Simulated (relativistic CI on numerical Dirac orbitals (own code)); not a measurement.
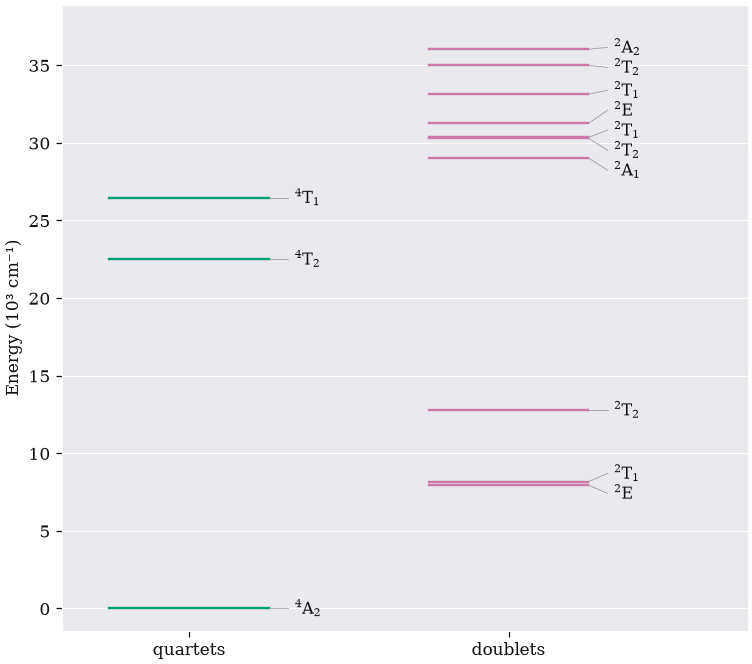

Terms of a d³ ion in a cubic field. Parametric ligand-field model of a d shell (Racah B and C, crystal field, no spin-orbit coupling), computed by exact diagonalisation.

Estimate 10Dq, B and C, and say whether the site is octahedral or tetrahedral.

Answer. Octahedral, |10Dq| = 22,500 cm⁻¹, B = 350 cm⁻¹, C = 1,710 cm⁻¹. The ground term is ⁴A₂, with 0.0 electrons in the e pair. Lowest spin-allowed bands: ⁴T₂ at 22,500 cm⁻¹ and ⁴T₁ at 26,500 cm⁻¹. Lowest spin-forbidden terms: ²E at 7,950 cm⁻¹ and ²T₁ at 8,160 cm⁻¹.
